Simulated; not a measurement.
**Ligand exchange: C3H9FSi + SiH3(GeH3) → C2H9FSi2 + GeH3(CH3)**

Species: C3H9FSi `CC[SiH](C)F`, singlet; SiH3(GeH3), singlet; C2H9FSi2 `CC[SiH](F)[SiH3]`, singlet; GeH3(CH3), singlet. The partners trade CH3 for SiH3: Si–CH3 and Ge–SiH3 bonds give way to Si–SiH3 and Ge–CH3.

Shapes, held fixed at every level: PBE0-D4/def2-TZVP. Flexible molecules stand in one conformer, not always the lowest. Programs: an electronic-structure code. The zero-point and thermal change to 298 K, harmonic and unscaled (PBE0-D4/def2-TZVP), is +0.4 kJ/mol.

```
                level                   kind  ΔH(298 K) (kJ/mol)  less CCSD(T)/def2-TZVPP
        HF/def2-TZVPP           Hartree–Fock               +45.9                     +1.7
  B3LYP-D4/def2-TZVPP          global hybrid               +45.9                     +1.7
  BHLYP-D4/def2-TZVPP          global hybrid               +47.9                     +3.7
   PBE0-D4/def2-TZVPP          global hybrid               +44.9                     +0.7
r2SCAN0-D4/def2-TZVPP          global hybrid               +49.2                     +5.0
       MP2/def2-TZVPP    perturbation theory               +46.0                     +1.8
     CCSD(T)/def2-SVP  coupled cluster or CI               +44.8                     +0.6
   CCSD(T)/def2-TZVPP  coupled cluster or CI               +44.2                      0.0
```

The highest level, CCSD(T)/def2-TZVPP, gives ΔH(298 K) = +44.2 kJ/mol; the levels span +44.2 to +49.2. The column of differences is taken from that level and isn't an error. No measured value is set beside it here. Relativity is left out for Ge. Outer-core shells of Ge are correlated in most correlated rows, in sets that cover them unevenly.

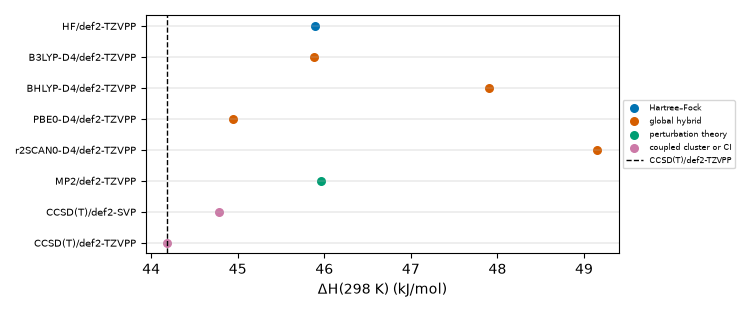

The values of the table, level by level.

Run times: 28 timed runs behind this (inputs of 8 to 14 atoms) took 0.8 s to 8 min of wall time each (median 4.2 s), on 2 to 4 threads of AMD EPYC 9R45 or Intel Xeon Platinum 8175M (where recorded). Among them: BHLYP-D4/def2-TZVPP single point (4 runs), 0.95 to 4.4 s each; CCSD(T)/def2-SVP single point (4 runs), 0.8 to 6.5 s each; B3LYP-D4/def2-TZVPP single point (4 runs), 1.2 to 7.5 s each; PBE0-D4/def2-TZVP vibrational analysis (4 runs), 26 s to 4.4 min each. Each time covers all that its run computed. Some hosts were shared, so the times are rough. The program was a development build.
